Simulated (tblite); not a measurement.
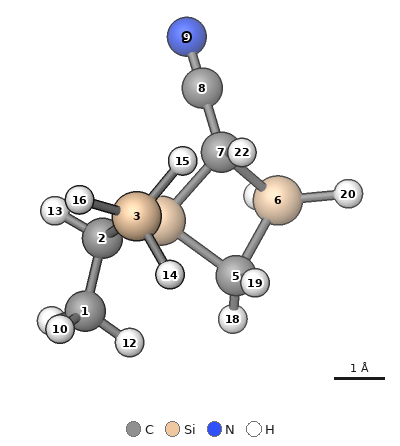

The structure as given in the input (ball-and-stick view, seen at a tilt; atoms are numbered from 1 in the order of the input). Bond lengths as drawn: C–C 1.45 to 1.51 Å, C–H 1.08 to 1.13 Å, C–N 1.16 Å, C–Si 1.84 to 1.89 Å and H–Si 1.45 to 1.49 Å.

# Geometry relaxation, with input and output: C5H13NSi3

System: C5H13NSi3.
Method: GFN2-xTB geometry optimisation, gas phase (tblite 0.8.0).

It belongs to a series of runs on one base structure; here: constitutional isomer.

Input:
```
{"job": {"kind": "relax", "xc": "GFN2-xTB", "basis": "xTB"}, "charge": 0, "multiplicity": 1}
C     -1.947900     0.458700     1.594600
C     -1.315200    -0.553600     0.672700
Si    -2.071900    -0.472300    -1.001800
Si     0.513900    -0.233900     0.660800
C      0.992800     1.534300     0.240700
Si     2.538500     0.734100    -0.492000
C      1.391300    -0.668300    -0.928200
C      2.033700    -1.968800    -0.934400
N      2.550400    -3.010400    -0.932800
H     -3.061500     0.503400     1.487700
H     -1.710500     0.209100     2.652800
H     -1.564200     1.478400     1.417800
H     -1.467700    -1.556300     1.163600
H     -2.578300     0.895700    -1.274500
H     -1.160500    -0.870200    -2.055300
H     -3.260500    -1.362600    -0.989100
H      1.237200    -0.615800     1.884900
H      1.153400     2.195300     1.081700
H      0.353400     1.902800    -0.581000
H      3.111800     1.433100    -1.633900
H      3.436200     0.381600     0.595700
H      0.815000    -0.395100    -1.833400
```

The first line tells a small driver script what to run in tblite; the rest is the geometry in Å.

Machine: 1 CPU thread, shared host.

Run as:
```bash
OMP_NUM_THREADS=1 python <driver script> task.json out
```

What the program printed:
```
step      E/eV     max force
  0    -689.36896    2.779
  1    -689.61501    3.148
  2    -689.52300    6.860
  3    -689.74213    0.900
  4    -689.79022    0.619
  5    -689.87462    1.228
  6    -689.90516    0.800
  7    -689.93182    0.640
  8    -689.96019    0.984
  9    -689.98715    1.127
 10    -690.00767    0.733
 11    -690.02224    0.243
 12    -690.03196    0.511
 13    -690.04387    0.734
 14    -690.05661    0.599
 15    -690.06637    0.245
 16    -690.07328    0.170
 17    -690.07977    0.435
 18    -690.08772    0.538
 19    -690.09674    0.393
 20    -690.10492    0.177
 21    -690.11129    0.240
 22    -690.11671    0.350
 23    -690.12224    0.284
 24    -690.12822    0.194
 25    -690.13421    0.280
 26    -690.13950    0.294
 27    -690.14362    0.206
 28    -690.14709    0.164
 29    -690.15118    0.258
 30    -690.15624    0.323
 31    -690.16134    0.248
 32    -690.16548    0.144
 33    -690.16894    0.128
 34    -690.17292    0.251
 35    -690.17798    0.298
 36    -690.18341    0.220
 37    -690.18802    0.144
 38    -690.19162    0.120
 39    -690.19484    0.134
 40    -690.19800    0.144
 41    -690.20093    0.114
 42    -690.20343    0.121
 43    -690.20563    0.108
 44    -690.20751    0.168
 45    -690.20949    0.138
 46    -690.21149    0.103
 47    -690.21397    0.111
 48    -690.21542    0.115
 49    -690.21742    0.088
 50    -690.21867    0.094
 51    -690.21960    0.074
 52    -690.22037    0.076
 53    -690.22136    0.074
 54    -690.22250    0.081
 55    -690.22354    0.088
 56    -690.22485    0.094
 57    -690.22657    0.098
 58    -690.22873    0.108
 59    -690.23094    0.100
 60    -690.23278    0.106
 61    -690.23463    0.100
 62    -690.23692    0.108
 63    -690.24025    0.162
 64    -690.24330    0.152
 65    -690.24559    0.142
 66    -690.24721    0.100
 67    -690.24871    0.098
 68    -690.25034    0.120
 69    -690.25292    0.111
 70    -690.25470    0.080
 71    -690.25628    0.112
 72    -690.25760    0.077
 73    -690.25907    0.075
 74    -690.26054    0.082
 75    -690.26188    0.088
 76    -690.26303    0.077
 77    -690.26436    0.084
 78    -690.26604    0.104
 79    -690.26812    0.108
 80    -690.26972    0.086
 81    -690.27095    0.091
 82    -690.27194    0.070
 83    -690.27294    0.065
 84    -690.27387    0.090
 85    -690.27486    0.126
 86    -690.27587    0.104
 87    -690.27696    0.082
 88    -690.27767    0.056
 89    -690.27812    0.044
 90    -690.27849    0.037
 91    -690.27895    0.041
 92    -690.27940    0.048
 93    -690.27991    0.053
 94    -690.28035    0.040
 95    -690.28069    0.043
 96    -690.28095    0.037
 97    -690.28119    0.032
 98    -690.28144    0.035
 99    -690.28170    0.037
100    -690.28196    0.049
101    -690.28222    0.074
102    -690.28248    0.079
103    -690.28276    0.087
104    -690.28308    0.050
105    -690.28341    0.036
106    -690.28366    0.034
107    -690.28383    0.036
108    -690.28396    0.031
109    -690.28411    0.028
110    -690.28428    0.029
111    -690.28454    0.037
112    -690.28484    0.043
113    -690.28512    0.082
114    -690.28541    0.038
115    -690.28572    0.035
116    -690.28598    0.033
117    -690.28625    0.034
118    -690.28651    0.035
119    -690.28676    0.040
120    -690.28704    0.031
121    -690.28731    0.033
122    -690.28761    0.045
123    -690.28792    0.044
124    -690.28820    0.145
125    -690.28850    0.065
126    -690.28882    0.038
127    -690.28906    0.034
128    -690.28928    0.041
129    -690.28958    0.039
130    -690.28978    0.028
131    -690.28994    0.030
132    -690.29014    0.036
133    -690.29041    0.032
134    -690.29079    0.039
135    -690.29119    0.040
136    -690.29146    0.029
137    -690.29162    0.027
138    -690.29175    0.024
139    -690.29197    0.025
140    -690.29225    0.037
141    -690.29252    0.040
142    -690.29272    0.031
143    -690.29286    0.023
144    -690.29298    0.043
145    -690.29312    0.026
146    -690.29325    0.028
147    -690.29335    0.021
148    -690.29345    0.023
149    -690.29356    0.031
150    -690.29369    0.034
151    -690.29383    0.037
152    -690.29398    0.034
153    -690.29413    0.024
154    -690.29426    0.031
155    -690.29440    0.029
156    -690.29455    0.026
157    -690.29471    0.027
158    -690.29488    0.027
159    -690.29502    0.028
160    -690.29514    0.023
161    -690.29524    0.023
162    -690.29535    0.020
163    -690.29547    0.027
164    -690.29561    0.028
165    -690.29575    0.023
166    -690.29588    0.024
167    -690.29596    0.024
168    -690.29602    0.020
169    -690.29608    0.020
170    -690.29615    0.017
171    -690.29621    0.018
172    -690.29627    0.020
173    -690.29633    0.017
174    -690.29638    0.016
175    -690.29642    0.014
176    -690.29645    0.016
177    -690.29649    0.014
178    -690.29654    0.017
179    -690.29661    0.016
180    -690.29666    0.015
181    -690.29670    0.009
```

Trajectory as extended XYZ (Å, eV, eV/Å), 5 of the 182 frames kept, from step=0 to step=181:
```
22
Properties=species:S:1:pos:R:3:forces:R:3 step=0 energy=-689.36896
C    -1.9479    0.4587    1.5946   -0.7680   0.6930   1.0460
C    -1.3152   -0.5536    0.6727    0.0800  -1.0820   1.6120
Si   -2.0719   -0.4723   -1.0018   -1.5300  -0.0380  -1.0750
Si    0.5139   -0.2339    0.6608   -0.7500  -0.1390   1.1350
C     0.9928    1.5343    0.2407    0.0420   0.3030  -0.0140
Si    2.5385    0.7341   -0.4920    1.2270   1.3200  -0.4560
C     1.3913   -0.6683   -0.9282    1.0630  -2.3950  -0.9250
C     2.0337   -1.9688   -0.9344   -0.1210  -0.5090  -0.6310
N     2.5504   -3.0104   -0.9328   -0.8160   1.7650   0.1160
H    -3.0615    0.5034    1.4877    0.8600  -0.1230   0.1610
H    -1.7105    0.2091    2.6528   -0.2470   0.2270  -0.6170
H    -1.5642    1.4784    1.4178   -0.2170  -0.4490  -0.0140
H    -1.4677   -1.5563    1.1636   -0.0210   0.6810  -0.7020
H    -2.5783    0.8957   -1.2745    0.2250  -0.2210   0.0310
H    -1.1605   -0.8702   -2.0553   -0.0140  -0.1270  -0.2810
H    -3.2605   -1.3626   -0.9891    0.2500   0.1770  -0.0970
H     1.2372   -0.6158    1.8849   -0.1100  -0.2040  -0.0230
H     1.1534    2.1953    1.0817   -0.3590   0.4640  -0.3520
H     0.3534    1.9028   -0.5810    0.3040   0.3500   0.7830
H     3.1118    1.4331   -1.6339    0.1910  -0.0190  -0.0350
H     3.4362    0.3816    0.5957    0.2290  -0.0170  -0.1040
H     0.8150   -0.3951   -1.8334    0.4810  -0.6560   0.4420
22
Properties=species:S:1:pos:R:3:forces:R:3 step=45 energy=-690.20949
C    -2.1049    0.3761    1.6183    0.0170  -0.0300  -0.0260
C    -1.4016   -0.5140    0.5853   -0.0540   0.0220   0.0540
Si   -2.2947   -0.3977   -1.1030    0.0730   0.0290   0.1130
Si    0.4726   -0.1968    0.6616   -0.0880  -0.0030   0.0100
C     1.2064    1.5577    0.4058    0.0420   0.0000  -0.0370
Si    2.6278    0.8488   -0.6649    0.0230   0.0070  -0.0540
C     1.5674   -0.7529   -0.8347   -0.0570   0.0050   0.0280
C     2.2403   -1.9833   -0.7115   -0.0070   0.0250  -0.0230
N     2.8065   -2.9744   -0.5873    0.0060  -0.0210   0.0290
H    -3.1576    0.1081    1.7108    0.0500   0.0020   0.0100
H    -1.6406    0.2803    2.6005   -0.0450  -0.0180  -0.0510
H    -2.0535    1.4244    1.3272    0.0280  -0.0490  -0.0020
H    -1.5204   -1.5528    0.9168   -0.0210   0.0300  -0.0180
H    -2.4601    1.0109   -1.4712    0.0400   0.0170  -0.0140
H    -1.5478   -1.0997   -2.1483   -0.0060  -0.0150   0.0200
H    -3.6176   -1.0058   -0.9355   -0.0050   0.0040  -0.0480
H     1.0147   -0.7697    1.9017    0.0060  -0.0310   0.0580
H     1.5037    2.0903    1.3030    0.0200  -0.0170   0.0330
H     0.5597    2.2328   -0.1481   -0.0340  -0.0200  -0.0430
H     2.9318    1.4827   -1.9421   -0.0310   0.0850  -0.0810
H     3.8567    0.6065    0.0783    0.0420   0.0030   0.0680
H     1.0007   -0.7522   -1.7658    0.0040  -0.0260  -0.0230
22
Properties=species:S:1:pos:R:3:forces:R:3 step=90 energy=-690.27849
C    -2.1355    0.2596    1.6506    0.0090   0.0010   0.0170
C    -1.3919   -0.5473    0.5871    0.0030   0.0000  -0.0040
Si   -2.0666   -0.1875   -1.1624    0.0010  -0.0080  -0.0200
Si    0.4808   -0.2782    0.7866    0.0210  -0.0090  -0.0030
C     1.1484    1.4905    0.4529    0.0070   0.0070   0.0050
Si    2.3655    0.8767   -0.8917    0.0130  -0.0150  -0.0220
C     1.5280   -0.8580   -0.7390   -0.0080  -0.0140   0.0160
C     2.3781   -1.9528   -0.4878    0.0070  -0.0010   0.0010
N     3.0694   -2.8372   -0.2464    0.0290   0.0080   0.0050
H    -3.2004    0.0319    1.6453    0.0050   0.0180  -0.0180
H    -1.7493    0.0366    2.6437   -0.0150   0.0020   0.0290
H    -2.0151    1.3269    1.4789   -0.0080   0.0050   0.0010
H    -1.5809   -1.6066    0.7862   -0.0060  -0.0200   0.0070
H    -1.5860    1.1131   -1.6405   -0.0130   0.0130   0.0180
H    -1.6136   -1.2345   -2.0832   -0.0170   0.0060   0.0040
H    -3.5327   -0.1785   -1.1238    0.0330  -0.0040   0.0030
H     0.9903   -0.8451    2.0445   -0.0350   0.0080  -0.0080
H     1.6225    1.9797    1.2985   -0.0120  -0.0150   0.0280
H     0.3965    2.1816    0.0828   -0.0140   0.0180  -0.0250
H     2.2146    1.4521   -2.2291   -0.0020   0.0090   0.0130
H     3.7584    0.8923   -0.4526   -0.0040  -0.0140  -0.0240
H     0.9093   -1.0959   -1.6038    0.0040   0.0050  -0.0220
22
Properties=species:S:1:pos:R:3:forces:R:3 step=136 energy=-690.29146
C    -2.1326    0.2608    1.6371    0.0090   0.0000   0.0040
C    -1.4113   -0.5412    0.5527   -0.0020   0.0050  -0.0040
Si   -2.0250   -0.0708   -1.1924   -0.0040   0.0010   0.0160
Si    0.4679   -0.3656    0.8053   -0.0200   0.0070  -0.0200
C     1.1548    1.4017    0.4933    0.0020   0.0040  -0.0060
Si    2.2012    0.8429   -1.0108   -0.0090  -0.0270   0.0060
C     1.5481   -0.9520   -0.6966   -0.0030  -0.0090   0.0140
C     2.5573   -1.8625   -0.3207    0.0140  -0.0160   0.0060
N     3.3898   -2.5750    0.0231   -0.0190   0.0110  -0.0130
H    -3.2133    0.1560    1.5538    0.0080  -0.0110  -0.0070
H    -1.8370   -0.0792    2.6285   -0.0060   0.0050   0.0110
H    -1.8922    1.3193    1.5652    0.0030  -0.0050  -0.0250
H    -1.6691   -1.5949    0.7030    0.0280   0.0060  -0.0030
H    -1.5020    1.2379   -1.5932    0.0080   0.0120   0.0040
H    -1.5953   -1.0908   -2.1536    0.0000   0.0140   0.0030
H    -3.4895   -0.0120   -1.1721   -0.0030  -0.0130  -0.0130
H     0.8832   -0.9645    2.0814    0.0120   0.0070   0.0010
H     1.7493    1.7967    1.3127   -0.0120   0.0020   0.0010
H     0.4024    2.1530    0.2668    0.0120  -0.0030   0.0090
H     1.7700    1.3523   -2.3136   -0.0150   0.0070   0.0090
H     3.6448    0.9803   -0.8434    0.0100   0.0080   0.0010
H     0.9879   -1.3729   -1.5298   -0.0120  -0.0040   0.0080
22
Properties=species:S:1:pos:R:3:forces:R:3 step=181 energy=-690.29670
C    -2.1445    0.2617    1.6217    0.0000  -0.0070   0.0000
C    -1.4026   -0.5307    0.5449    0.0010  -0.0010   0.0010
Si   -1.9876   -0.0159   -1.1964    0.0040   0.0010   0.0040
Si    0.4714   -0.3750    0.8343    0.0000   0.0000   0.0020
C     1.1859    1.3769    0.5087   -0.0010   0.0000  -0.0040
Si    2.1284    0.8057   -1.0579   -0.0030   0.0040  -0.0060
C     1.5386   -0.9946   -0.6616    0.0010  -0.0010  -0.0020
C     2.5874   -1.8512   -0.2684   -0.0010  -0.0030  -0.0060
N     3.4531   -2.5201    0.0802    0.0000  -0.0050   0.0070
H    -3.2218    0.1312    1.5313   -0.0010   0.0040   0.0030
H    -1.8484   -0.0606    2.6188   -0.0030  -0.0050   0.0020
H    -1.9264    1.3242    1.5373   -0.0010  -0.0060  -0.0010
H    -1.6635   -1.5863    0.6731    0.0030   0.0020  -0.0010
H    -1.5911    1.3684   -1.4677   -0.0040   0.0040  -0.0050
H    -1.4118   -0.9058   -2.2081   -0.0020   0.0030   0.0000
H    -3.4487   -0.1212   -1.2495   -0.0060   0.0020  -0.0040
H     0.8635   -0.9721    2.1187   -0.0010   0.0040   0.0010
H     1.8420    1.7283    1.3006    0.0000   0.0060  -0.0040
H     0.4525    2.1612    0.3436    0.0000  -0.0010   0.0050
H     1.5595    1.2777   -2.3218    0.0010   0.0000   0.0040
H     3.5762    0.9909   -1.0229    0.0050  -0.0030  -0.0010
H     0.9773   -1.4734   -1.4623    0.0060   0.0000   0.0050
```

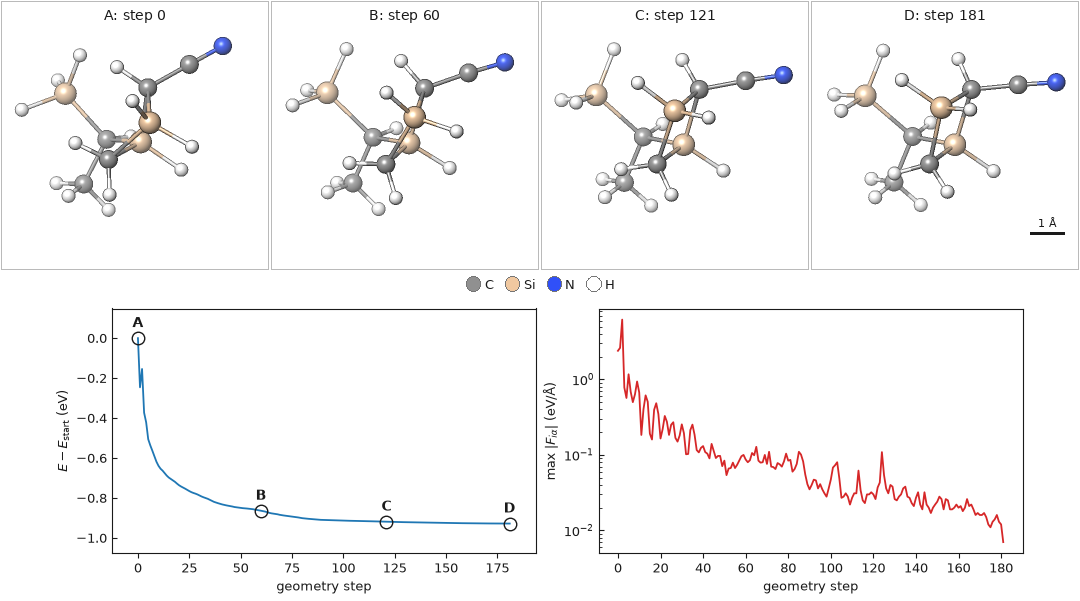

Frames of the relaxation (ball-and-stick view, seen at a tilt) above the curves, on which the letters mark them (steps are counted from 0).

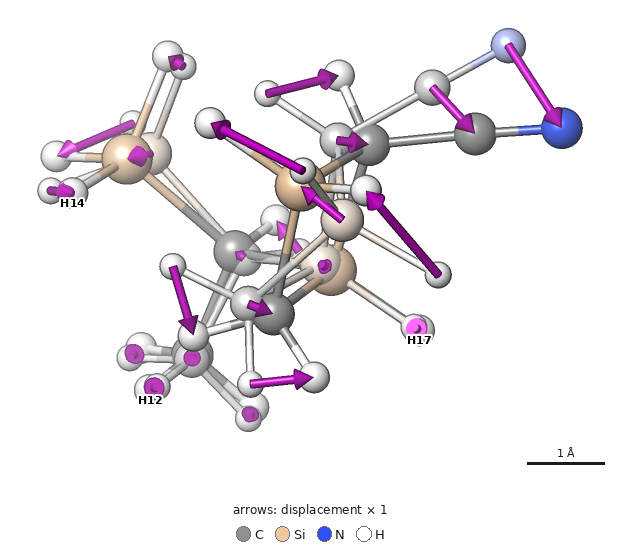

Start (faint) and end (solid) with the displacements as pink arrows, at true length (ball-and-stick view, seen at a tilt). The two geometries are laid on each other by the best rigid fit. Over 181 geometry steps the energy falls by 0.928 eV. Largest force component: 2.4 eV/Å at the start, 0.007 eV/Å at the end. H21 moves most after the best rigid fit: 1.75 Å. Largest moves by element: H 1.75 Å, N 1.44 Å, C 0.87 Å, Si 0.72 Å. Among the contacts that change: Si4–C7 1.866 → 1.939 Å, Si6–C7 1.864 → 1.935 Å, C2–Si3 1.839 → 1.908 Å, C2–Si4 1.857 → 1.903 Å. Among the angles that change: H18–C5–H19 117.4° → 106.6°, Si4–C5–Si6 84.1° → 92.8°, C8–C7–H22 116.6° → 108.7°. (Atoms are counted from 1 in the order of the input.)

Results in brief:

- outcome: converged
- total energy: −690.2967 eV
- wall time: 3.8 s
- peak memory: 0.18 GiB

Hardware used: one thread of Arm Neoverse N1. The machine was shared with other jobs.
